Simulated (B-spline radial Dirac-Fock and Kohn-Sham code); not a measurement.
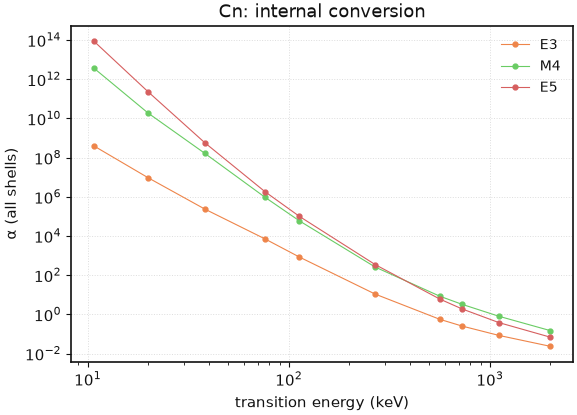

Total internal conversion coefficients against transition energy, at the marked points and joined by straight lines (also across edges). The total sums all shells and leaves out internal pair formation. It refers to copernicium (Z = 112). The calculation used a Dirac–Hartree–Slater potential of the neutral atom, no hole, surface-current nucleus (a B-spline radial code).

### Above what energy does an E3 transition emit more photons than conversion electrons?

Between 269 and 564 keV, where α drops through 1.

### How do the multipoles rank at 38.2 keV?

E5 (5.80 × 10⁸), M4 (1.66 × 10⁸), E3 (237000).
